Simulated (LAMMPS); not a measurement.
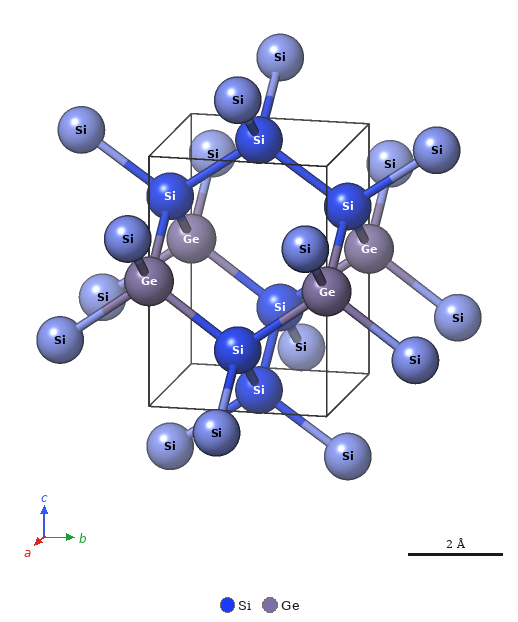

**Figure 1.** The starting structure (ball-and-stick view of the cell of the calculation, seen slightly off an axis; neighbours outside the cell are drawn fainter). Near neighbours in the crystal (not all of them lie inside the picture): Si has 2 Ge at 2.39 Å and 2 Si at 2.36 Å; Si has 4 Si at 2.36 Å; Ge has 4 Si at 2.39 Å.

# Run report: GeSi3, geometry relaxation

System: GeSi3 (4 atoms in the cell).
Method: classical potential SiCGe.tersoff (style tersoff) (LAMMPS 22 Jul 2025 update 4).

The structure was built on a prototype by a generator. The geometry comes from this level: r2SCAN.

The input:
```
units metal
boundary p p p
atom_style atomic
read_data data.lmp
pair_style tersoff
pair_coeff * * SiCGe.tersoff Si(D) Ge
thermo_style custom step pe press pxx pyy pzz pyz pxz pxy vol fmax
thermo_modify format float %.8f
dump 1 all custom 10 dump.lmp id type x y z fx fy fz
dump_modify 1 sort id format float %.8f
thermo 10
fix 1 all box/relax tri 0.0 vmax 0.001
min_style cg
minimize 0.0 1.0e-6 400 4000
minimize 0.0 1.0e-6 400 4000
unfix 1
undump 1
write_dump all custom end.lmp id type x y z modify sort id format float %.8f
run 0
```

File data.lmp:
```
crystal

4 atoms
2 atom types

0.0 3.88809662 xlo xhi
0.0 3.88809662 ylo yhi
0.0 5.48367759 zlo zhi
0.00000000 0.00000000 -0.00000000 xy xz yz

Masses

1 28.0850
2 72.6300

Atoms

1 1 1.94404831 0.00000000 4.13950479
2 1 1.94404831 1.94404831 0.00000000
3 1 0.00000000 1.94404831 1.34417281
4 2 3.88809662 3.88809662 2.74183880
```

Hardware: 1 thread of Arm Neoverse V1, 24 GiB of memory available, shared host.

Command:
```bash
lmp -in in.lmp -log none -nocite
```

Output:
```
using 1 OpenMP thread(s) per MPI task
Reading data file ...
  triclinic box = (0 0 0) to (3.8880966 3.8880966 5.4836776) with tilt (0 0 -0)
  1 by 1 by 1 MPI processor grid
  reading atoms ...
  4 atoms
  read_data CPU = 0.001 seconds
Neighbor list info ...
  max neighbors/atom: 2000, page size: 100000
  master list distance cutoff = 5.1
  ghost atom cutoff = 5.1
  binsize = 2.55, bins = 2 2 3
  1 neighbor lists, perpetual/occasional/extra = 1 0 0
  (1) pair tersoff, perpetual
      attributes: full, newton on
      pair build: full/bin/atomonly
      stencil: full/bin/3d
      bin: standard
Setting up cg style minimization ...
  Unit style    : metal
  Current step  : 0
WARNING: Energy due to 6 extra global DOFs will be included in minimizer energies
 (src/src/min.cpp:222)
Per MPI rank memory allocation (min/avg/max) = 4.199 | 4.199 | 4.199 Mbytes
   Step         PotEng         Press           Pxx            Pyy            Pzz            Pyz            Pxz            Pxy           Volume          Fmax
         0  -17.71562177 -3716.64494215 -3755.46742140 -3755.46493818 -3639.00246689 0.00000000 -0.00000000 -0.00000000 82.89837360 0.06549787
        10  -17.71625777 0.01040282 0.01118383 0.01310141 0.00692321 0.00000000 0.00000000 0.00000000 82.56406521 0.00000009
Loop time of 0.000267751 on 1 procs for 10 steps with 4 atoms

30.6% CPU use with 1 MPI tasks x 1 OpenMP threads

Minimization stats:
  Stopping criterion = force tolerance
  Energy initial, next-to-last, final =
     -17.7156217696579  -17.7162577719934  -17.7162577719931
  Force two-norm initial, final = 0.34575398 9.639274e-07
  Force max component initial, final = 0.19431201 6.7598834e-07
  Final line search alpha, max atom move = 1 6.7598834e-07
  Iterations, force evaluations = 10 19

MPI task timing breakdown:
Section |  min time  |  avg time  |  max time  |%varavg| %total
---------------------------------------------------------------
Pair    | 0.0001349  | 0.0001349  | 0.0001349  |   0.0 | 50.38
Neigh   | 0          | 0          | 0          |   0.0 |  0.00
Comm    | 1.2503e-05 | 1.2503e-05 | 1.2503e-05 |   0.0 |  4.67
Output  | 0          | 0          | 0          |   0.0 |  0.00
Modify  | 0          | 0          | 0          |   0.0 |  0.00
Other   |            | 0.0001203  |            |       | 44.95

Nlocal:              4 ave           4 max           4 min
Histogram: 1 0 0 0 0 0 0 0 0 0
Nghost:            134 ave         134 max         134 min
Histogram: 1 0 0 0 0 0 0 0 0 0
Neighs:              0 ave           0 max           0 min
Histogram: 1 0 0 0 0 0 0 0 0 0
FullNghs:          112 ave         112 max         112 min
Histogram: 1 0 0 0 0 0 0 0 0 0

Total # of neighbors = 112
Ave neighs/atom = 28
Neighbor list builds = 0
Dangerous builds = 0
Setting up cg style minimization ...
  Unit style    : metal
  Current step  : 10
WARNING: Energy due to 6 extra global DOFs will be included in minimizer energies
 (src/src/min.cpp:222)
Per MPI rank memory allocation (min/avg/max) = 5.45 | 5.45 | 5.45 Mbytes
   Step         PotEng         Press           Pxx            Pyy            Pzz            Pyz            Pxz            Pxy           Volume          Fmax
        10  -17.71625777 0.01040282 0.01118383 0.01310141 0.00692322 0.00000000 0.00000000 0.00000000 82.56406521 0.00000009
        11  -17.71625777 -0.00053979 0.00064161 0.00073104 -0.00299203 0.00000000 -0.00000000 -0.00000000 82.56406620 0.00000007
Loop time of 5.8861e-05 on 1 procs for 1 steps with 4 atoms

30.6% CPU use with 1 MPI tasks x 1 OpenMP threads

Minimization stats:
  Stopping criterion = force tolerance
  Energy initial, next-to-last, final =
     -17.7162577719929  -17.7162577719929   -17.716257771993
  Force two-norm initial, final = 9.627031e-07 1.9075804e-07
  Force max component initial, final = 6.7514772e-07 1.5418667e-07
  Final line search alpha, max atom move = 1 1.5418667e-07
  Iterations, force evaluations = 1 2

MPI task timing breakdown:
Section |  min time  |  avg time  |  max time  |%varavg| %total
---------------------------------------------------------------
Pair    | 2.203e-05  | 2.203e-05  | 2.203e-05  |   0.0 | 37.43
Neigh   | 0          | 0          | 0          |   0.0 |  0.00
Comm    | 2.028e-06  | 2.028e-06  | 2.028e-06  |   0.0 |  3.45
Output  | 0          | 0          | 0          |   0.0 |  0.00
Modify  | 0          | 0          | 0          |   0.0 |  0.00
Other   |            | 3.48e-05   |            |       | 59.13

Nlocal:              4 ave           4 max           4 min
Histogram: 1 0 0 0 0 0 0 0 0 0
Nghost:            134 ave         134 max         134 min
Histogram: 1 0 0 0 0 0 0 0 0 0
Neighs:              0 ave           0 max           0 min
Histogram: 1 0 0 0 0 0 0 0 0 0
FullNghs:          112 ave         112 max         112 min
Histogram: 1 0 0 0 0 0 0 0 0 0

Total # of neighbors = 112
Ave neighs/atom = 28
Neighbor list builds = 0
Dangerous builds = 0
WARNING: No fixes with time integration, atoms won't move
Setting up Verlet run ...
  Unit style    : metal
  Current step  : 11
  Time step     : 0.001
Per MPI rank memory allocation (min/avg/max) = 3.074 | 3.074 | 3.074 Mbytes
   Step         PotEng         Press           Pxx            Pyy            Pzz            Pyz            Pxz            Pxy           Volume          Fmax
        11  -17.71625777 -0.00053979 0.00064161 0.00073104 -0.00299203 -0.00000000 -0.00000000 -0.00000000 82.56406620 0.00000007
Loop time of 1.324e-06 on 1 procs for 0 steps with 4 atoms

0.0% CPU use with 1 MPI tasks x 1 OpenMP threads

MPI task timing breakdown:
Section |  min time  |  avg time  |  max time  |%varavg| %total
---------------------------------------------------------------
Pair    | 0          | 0          | 0          |   0.0 |  0.00
Neigh   | 0          | 0          | 0          |   0.0 |  0.00
Comm    | 0          | 0          | 0          |   0.0 |  0.00
Output  | 0          | 0          | 0          |   0.0 |  0.00
Modify  | 0          | 0          | 0          |   0.0 |  0.00
Other   |            | 1.324e-06  |            |       |100.00

Nlocal:              4 ave           4 max           4 min
Histogram: 1 0 0 0 0 0 0 0 0 0
Nghost:            134 ave         134 max         134 min
Histogram: 1 0 0 0 0 0 0 0 0 0
Neighs:              0 ave           0 max           0 min
Histogram: 1 0 0 0 0 0 0 0 0 0
FullNghs:          112 ave         112 max         112 min
Histogram: 1 0 0 0 0 0 0 0 0 0

Total # of neighbors = 112
Ave neighs/atom = 28
Neighbor list builds = 0
Dangerous builds = 0
```

Trajectory as extended XYZ (Å, eV, eV/Å), 3 frames, from step=0 to step=11:
```
4
Lattice="3.8881 0.0000 0.0000 0.0000 3.8881 0.0000 0.0000 0.0000 5.4837" Properties=species:S:1:pos:R:3:forces:R:3 step=0 energy=-17.71562 pressure_GPa=-0.37
Si    1.9440    0.0000    4.1395    0.0000   0.0000   0.0655
Si    1.9440    1.9440    0.0000    0.0000   0.0000   0.0000
Si    0.0000    1.9440    1.3442    0.0000   0.0000  -0.0655
Ge    0.0000    0.0000    2.7418    0.0000   0.0000   0.0000
4
Lattice="3.8833 0.0000 0.0000 0.0000 3.8833 0.0000 0.0000 0.0000 5.4752" Properties=species:S:1:pos:R:3:forces:R:3 step=10 energy=-17.71626 pressure_GPa=0.00
Si    1.9440    0.0024    4.1411    0.0000   0.0000   0.0000
Si    1.9440    1.9440    0.0043    0.0000   0.0000   0.0000
Si    0.0024    1.9440    1.3426    0.0000   0.0000   0.0000
Ge    0.0024    0.0024    2.7418    0.0000   0.0000   0.0000
4
Lattice="3.8833 0.0000 0.0000 0.0000 3.8833 0.0000 0.0000 0.0000 5.4752" Properties=species:S:1:pos:R:3:forces:R:3 step=11 energy=-17.71626 pressure_GPa=-0.00
Si    1.9440    0.0024    4.1411    0.0000   0.0000   0.0000
Si    1.9440    1.9440    0.0043    0.0000   0.0000   0.0000
Si    3.8857    1.9440    1.3426    0.0000   0.0000   0.0000
Ge    3.8857    3.8857    2.7418    0.0000   0.0000   0.0000
```

Results in brief:

- outcome: converged
- space group (tolerance 0.01 Å): P-4m2 (115)
- potential energy: −17.7163 eV
- pressure: 0.00 GPa
- final volume: 82.56 Å³
- final cell: a = 3.883 Å, b = 3.883 Å, c = 5.475 Å, α = 90.00°, β = 90.00°, γ = 90.00°
- peak memory: 0.03 GiB

Time and hardware: the LAMMPS run behind this (4 atoms in its input) needed 0.11 s of wall time on one thread of Arm Neoverse V1. The machine was shared with other jobs, which can slow a run.
